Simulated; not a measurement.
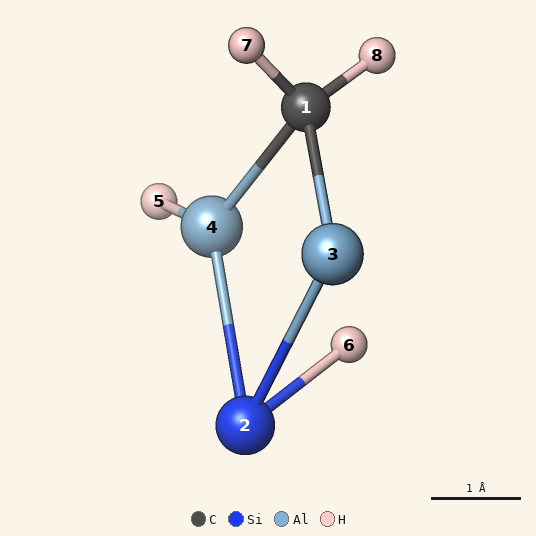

Orthographic view. Distant atoms are faded towards the background colour. The geometry was computed by an optimisation with PBE-D4/def2-SVP. No frequency run is at hand to confirm it as a minimum.

Write a Z-matrix (Å, degrees) in the order of the atom numbers, with these reference atoms: 2 to 1; 3 to 1, 2; 4 to 1, 3, 2; 5 to 4, 1, 3; 6 to 2, 3, 1; 7 to 1, 3, 6; 8 to 1, 7, 3.

```
C  
Si   1   3.663
Al   1   1.962   2    36.8
Al   1   2.045   3    78.3   2     3.1
H    4   1.599   1   124.7   3  -168.2
H    2   1.684   3    58.2   1    61.0
H    1   1.114   3   111.9   6   148.8
H    1   1.110   7   108.9   3  -140.9
```

Time and hardware: the calculation behind this (8 atoms in its input) took 36 s of wall time on 2 threads of AMD EPYC 7R13. The host was shared with other jobs. The program was a development build.
